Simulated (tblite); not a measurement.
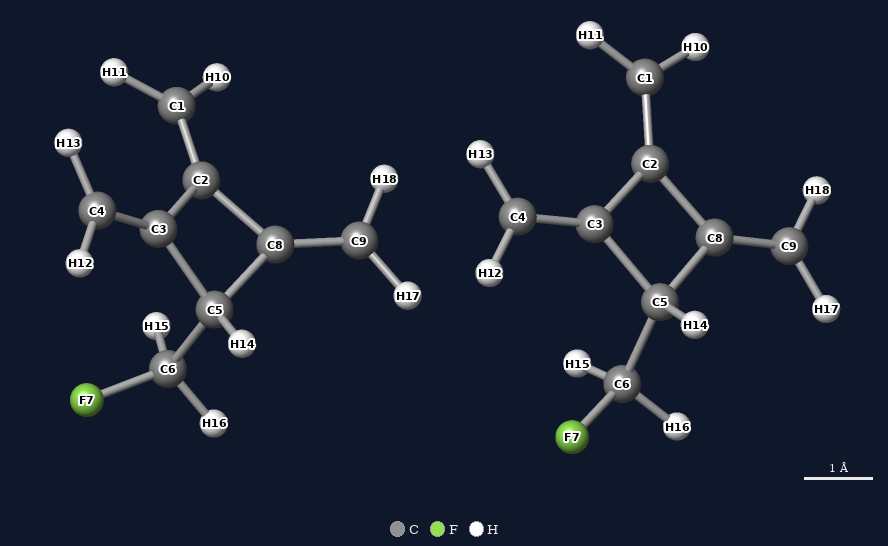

Two geometries of C₈H₉F, drawn at one scale. One is the start of a relaxation, the other its converged end. Style: ball-and-stick. Shown at a tilt.

These are results of tblite 0.8.0, GFN2-xTB geometry optimisation, gas phase, not measurements. 

**Which one is relaxed?**

The right one is the relaxed one. F7 moves most after the best rigid fit: 1.04 Å. Largest moves by element: F 1.04 Å, H 0.90 Å, C 0.69 Å. Near-neighbour distances that change, for instance: C5–C8 1.482 → 1.521 Å, C2–C8 1.449 → 1.471 Å, C9–H18 1.098 → 1.077 Å, C6–H15 1.116 → 1.095 Å. Bond angles that change, for instance: C6–C5–H14 116.7° → 109.1°, F7–C6–H16 113.6° → 106.7°, C5–C8–C9 139.0° → 133.6°. Groups turn about C3–C5 by about 25°, C2–C3 by about 20°, C2–C8 by about 20°. The energy falls by 48.9 kJ/mol in 105 geometry steps. Cost: 2 s on 1 thread of Intel(R) Xeon(R) Processor @ 2.50GHz (shared host).
